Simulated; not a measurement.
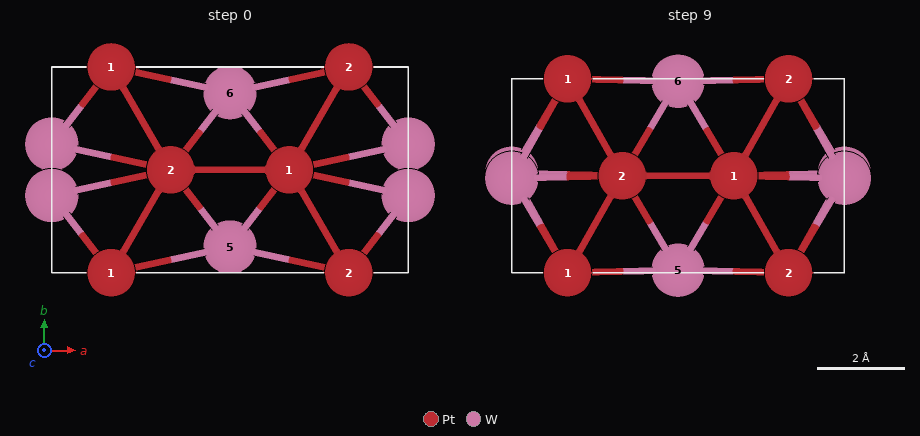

The structure of crystalline Pt2W (built on the random type) (coarse preliminary run) before (left) and after (right) a relaxation, at one scale.

Style: ball-and-stick. Shown: the conventional cell (2 times the calculation's cell), along the c axis. Lengths and directions refer to the drawn axes.

Case: random cell with space group Cmcm (No. 63).

Level of theory: DFT PBE, scalar-relativistic, plane waves, PAW.

The input:
```yaml
crystal:
  lattice:
    - [4.1328937779, -2.3851633493, 0.0]
    - [4.1328937779, 2.3851633493, 0.0]
    - [0.0, 0.0, 5.7504919796]
  atoms:
    - { symbol: Pt, position: [0.1666666667, 0.1666666667, 0.0] }
    - { symbol: Pt, position: [0.8333333333, 0.8333333333, 0.0] }
    - { symbol: Pt, position: [0.1666666667, 0.1666666667, 0.5] }
    - { symbol: Pt, position: [0.8333333333, 0.8333333333, 0.5] }
    - { symbol: W, position: [0.375, 0.625, 0.25] }
    - { symbol: W, position: [0.625, 0.375, 0.75] }
basis:
  ecutwfc: 420
kpoints:
  mp_grid: { grid: [4, 4, 4] }
hamiltonian:
  xc: pbe
scf:
  occupations: { method: gaussian, width: 0.1 }
  lower_state_search: "off"
output:
  forces: true
  stress: true
  eigenvalues: true
relax:
  adjacent_minimum: "off"
  f_tol: 0.04
  max_steps: 70
  cell: { stress_tol: 0.4 }
```

What changed between the two?

After 8 accepted moves (9 points after the start) the energy has fallen by 2.862 eV per cell of the calculation. Largest force component: 2 eV/Å at the start, 0.00097 eV/Å at the end. Pressure: −20.69 GPa at the start and −0.01 GPa at the end. The SCF was repeated once at an unchanged geometry on a basis and grid sized afresh for the cell, which shifted the energy by 8.0 meV per cell of the calculation at most. The largest moves relative to the cell, 0.50 Å, are those of W5 and W6. W6 goes along +b. Largest moves by element: W 0.50 Å, Pt 0.01 Å. The volume changes by −16.9 %, with a 8.266 → 7.711 Å (−6.7 %), b 4.770 → 4.496 Å (−5.8 %), c 5.750 → 5.433 Å (−5.5 %). Among the contacts that change: Pt1–W5 3.585 → 2.972 Å, W5–W6 3.113 → 2.719 Å, Pt1–W5 (another image) 3.164 → 2.901 Å, Pt1–W5 (another image) 2.677 → 2.883 Å. New bonds form: Pt1–W5 (3.59 → 2.97 Å), Pt1–W6 (3.59 → 2.97 Å), Pt2–W5 (3.59 → 2.97 Å), Pt2–W6 (3.59 → 2.97 Å). The space group stays Cmcm (No. 63). The run took roughly 30 core-seconds on a shared host.
